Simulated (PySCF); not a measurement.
## Electronic structure of C₃H₄B₂F₄ in real space

```xyz
13

C    -1.8370   -0.1760   -0.0067
C    -0.3550    0.0518    0.0302
C     0.5138   -0.9581   -0.1579
B     2.0505   -0.8012   -0.2209
F     2.8706   -1.8347   -0.1988
F     2.6580    0.3628   -0.3565
B     0.1004    1.5344    0.3118
F    -0.4022    2.5552   -0.3505
F     0.9226    1.8687    1.2792
H    -2.0717   -1.2055   -0.2635
H    -2.2750    0.0590    0.9630
H    -2.2876    0.4963   -0.7353
H     0.1082   -1.9521   -0.3118
```

Geometry: GFN2-xTB.

Level of theory: PBE0/pcSseg-1, SCF density, gas phase, non-relativistic in PySCF 2.14.0.

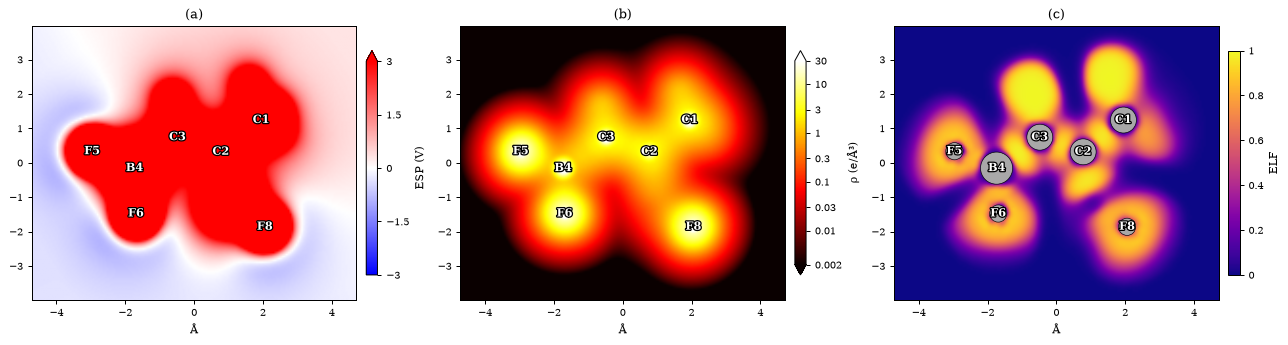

Figure 1. (a) electrostatic potential; (b) electron density; (c) electron localisation function on the plane of atoms F5, B4 and F6. Grey discs cover the atomic cores in the ELF map.

> Read the bonding off the picture.

The plane passes through C, B and F nuclei.
B–F (1.32 Å): ρ at the midpoint is about 2.2 e/Å³; the ELF peaks at about 0.85 between the atoms; a polar covalent bond.
C–C (1.35 Å): the density is about 2.2 e/Å³ at the midpoint; the ELF peaks at about 0.95 between the atoms, as expected for a covalent bond.
C–B (1.55 Å): the density is about 1.5 e/Å³ at the midpoint; the ELF peaks at about 1 between the atoms; localised, covalent bonding.
C–C (1.50 Å): the density is about 1.7 e/Å³ at the midpoint; the ELF peaks at about 0.95 between the atoms; a shared electron pair.
The ELF also peaks beside F8, F6 and F5, away from the bonds: lone-pair regions.
In this plane, outside the dense part of the molecule, the potential is most negative (−0.9 V) near F5.

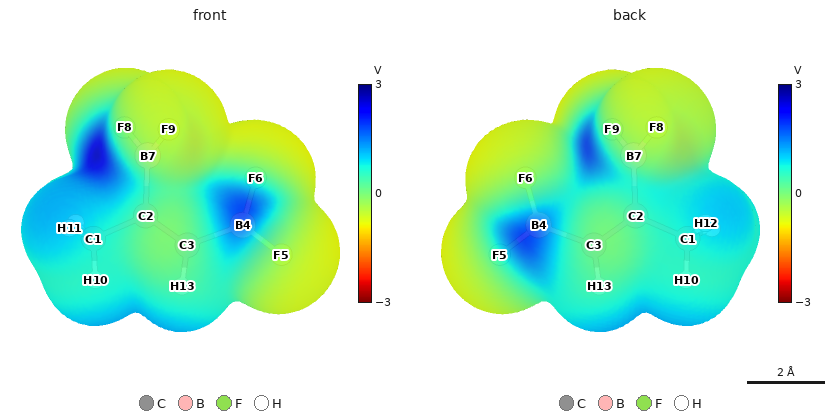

Figure 2. The molecular electrostatic potential painted on the density surface at 0.002 e/bohr³, seen from the front and from behind; the colour scale runs from red (negative) to blue (positive).

> Which sites attract a positive test charge, and which a negative one?

A positive charge is drawn to the negative regions and a negative charge to the positive ones. The most negative region (about −0.8 V) lies over F5 and F6, the most positive (about +2.2 V) over B7.

> How polar is the molecule by this calculation?

Its dipole moment is 3.12 D.

Time and hardware: the PBE0/pcSseg-1 NMR shielding run behind this (13 atoms in its input) took 1.8 min (wall time) on one thread of Intel Xeon at 2.5 GHz, with a peak memory of 0.82 GiB. The host was shared with other jobs.
